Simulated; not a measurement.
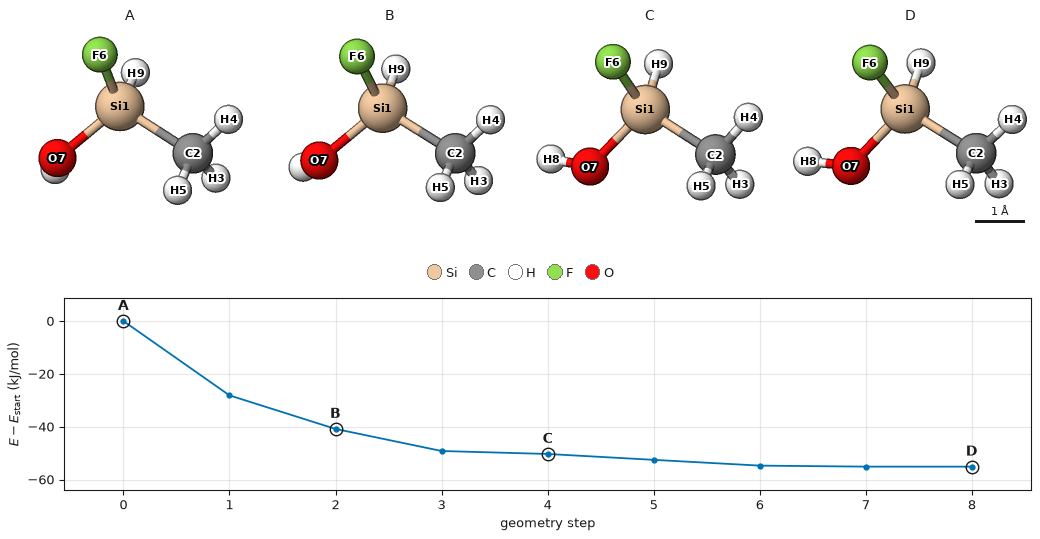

Frames of a relaxation of CH$_{5}$FOSi, marked on the history of the run. A ball-and-stick model, seen at a tilt.

The run prepares the start of a later molecular dynamics calculation, from a guessed geometry.

Theory: RKS BHLYP-D4/6-31G.

The input:
```yaml
crystal:
  periodic: [false, false, false]
  atoms:
    - { symbol: Si, position_ang: [0.0, 0.0, 0.0] }
    - { symbol: C, position_ang: [0.0, 0.0, 1.87] }
    - { symbol: H, position_ang: [-0.9996, -0.3092, 2.2405] }
    - { symbol: H, position_ang: [0.7676, -0.7111, 2.2405] }
    - { symbol: H, position_ang: [0.232, 1.0203, 2.2405] }
    - { symbol: F, position_ang: [1.4994, 0.0, -0.5295] }
    - { symbol: O, position_ang: [-0.7913, 1.3709, -0.5594] }
    - { symbol: H, position_ang: [-1.7491, 1.1401, -0.7818] }
    - { symbol: H, position_ang: [-0.6877, -1.1914, -0.4862] }
basis:
  gaussian: { orbitals: "6-31G" }
hamiltonian:
  xc: { name: BHLYP }
  dispersion: d4
relax:
  f_tol: 0.02
  max_steps: 40
```

Launched with:
```bash
dft run input.yaml --threads 1 --pin off --max-ram 2048MiB --backend cpu --events-out ev --progress --plain --runs-dir out
```

Question: What happens along the run?

Answer: H8 moves most after the best rigid fit: 0.65 Å. By element the largest moves are H 0.65 Å, O 0.48 Å, F 0.26 Å, Si 0.17 Å, C 0.07 Å. Among the contacts that change: Si1–F6 1.590 → 1.683 Å, O7–H8 1.010 → 0.954 Å, Si1–H9 1.459 → 1.487 Å, C2–H3 1.110 → 1.086 Å. Bond angles that change, for instance: Si1–O7–H8 109.5° → 130.5°, C2–Si1–H9 109.5° → 115.4°, F6–Si1–H9 109.5° → 104.9°. Among other motions, groups turn about Si1–O7 by about 85°. After 8 geometry steps the energy has fallen by 55.1 kJ/mol. The largest force component goes from 3 to 0.0072 eV/Å. From step 0 to 2: H8 moves most (0.25 Å), energy −40.8 kJ/mol. From step 2 to 4: H8 moves most (0.37 Å), energy −9.48 kJ/mol. From step 4 to 8: H8 moves most (0.11 Å), energy −4.81 kJ/mol.

```tsv
step	E − E(0), kJ/mol	largest force component, eV/Å
0	0.00	2.9706
1	-28.14	1.5724
2	-40.85	0.5824
3	-49.20	0.2661
4	-50.32	0.5047
5	-52.55	1.2303
6	-54.73	0.4275
7	-55.12	0.0251
8	-55.13	0.0072
```

Limits of the set-up: the basis has no polarisation functions, which atoms past neon need.

Timing: the BHLYP-D4/6-31G relaxation behind this (9 atoms in its input) took 26 s of wall time on one thread of Arm Neoverse V1, with a peak memory of 0.15 GiB. The host was shared, so the time is rough. The program was a development build.
